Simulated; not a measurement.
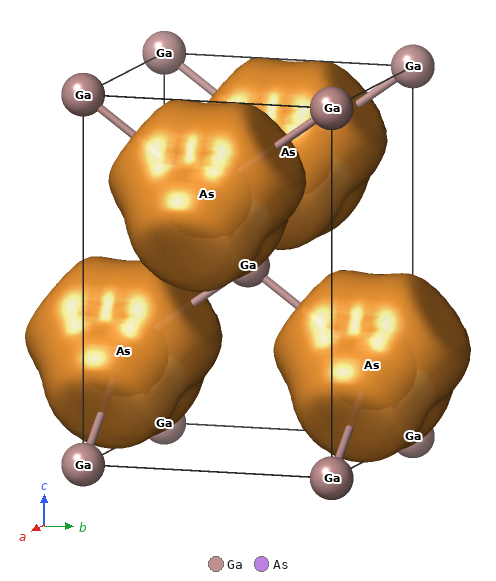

GaAs. Isosurface of the electron localisation function at 0.55 (orange), seen slightly off an axis. Core shells and regions of very low density are left out. Sticks mark near contacts.

Space group I-4m2; a generated structure, not necessarily the stable one.

The calculation used an electronic-structure code, DFT HSE06, spin-orbit coupling, plane waves, PAW.

Question: Where are the electrons localised?

Answer: The surface consists of two regions on As in which the atom's valence shell and bonds are merged, counted in one cell of 4 atoms. Regions shared between cells count once.

Values along the shortest contacts:
Ga–As (2.45 Å): the ELF peaks at about 0.80 between the atoms, as expected for a covalent bond.

The HSE06 single point with spin-orbit coupling behind this (2 atoms in its input) needed 2.1 min of wall time on 8 threads of Arm Neoverse N1, with a peak memory of 3.2 GiB. The host was shared with other jobs. The program was a development build.
